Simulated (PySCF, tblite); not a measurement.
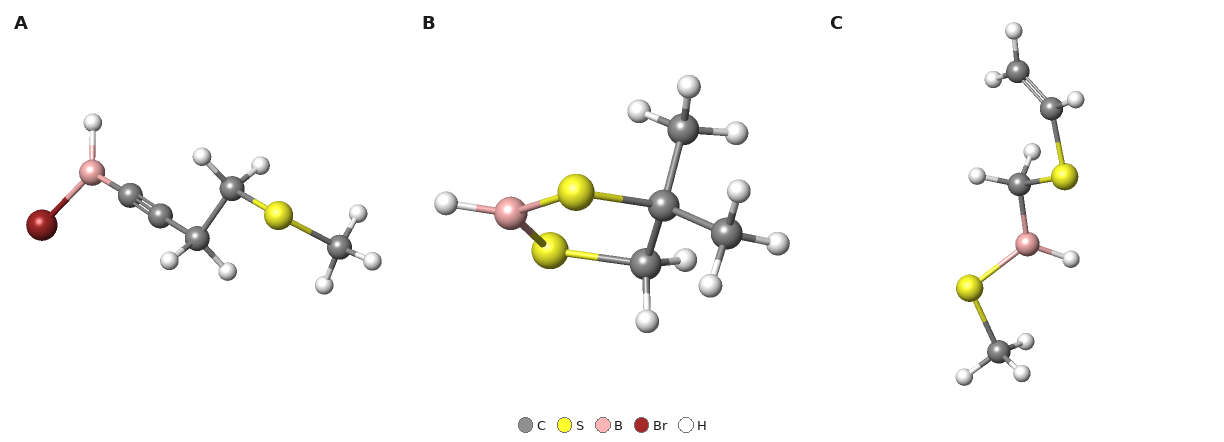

Source: calculation with PySCF and tblite.

```xyz
16
charge 0, multiplicity 1
C    -0.5679   -0.6012    1.3101
C    -0.1820    0.2233    0.0877
C    -1.1900    1.3359   -0.1664
C    -0.0273   -0.6579   -1.1435
S     1.5697   -1.5642   -1.1242
B     2.4604   -0.3174   -0.2283
S     1.4843    0.9993    0.4381
H    -1.5693   -1.0093    1.1842
H    -0.5532    0.0204    2.2021
H     0.1277   -1.4266    1.4519
H    -2.1627    0.9113   -0.4078
H    -0.8677    1.9669   -0.9915
H    -1.2888    1.9566    0.7203
H    -0.0317   -0.0610   -2.0574
H    -0.8221   -1.4008   -1.1979
H     3.6130   -0.3663   -0.0889
```

Question: Which panel shows the molecule in this file?

Answer: B. The file holds C4H9BS2, `CC1(C)CSBS1`.

Wall time with 16 atoms in the input: PySCF, 29 s, on one thread of Arm Neoverse V1. The hosts were shared, so the times are rough.
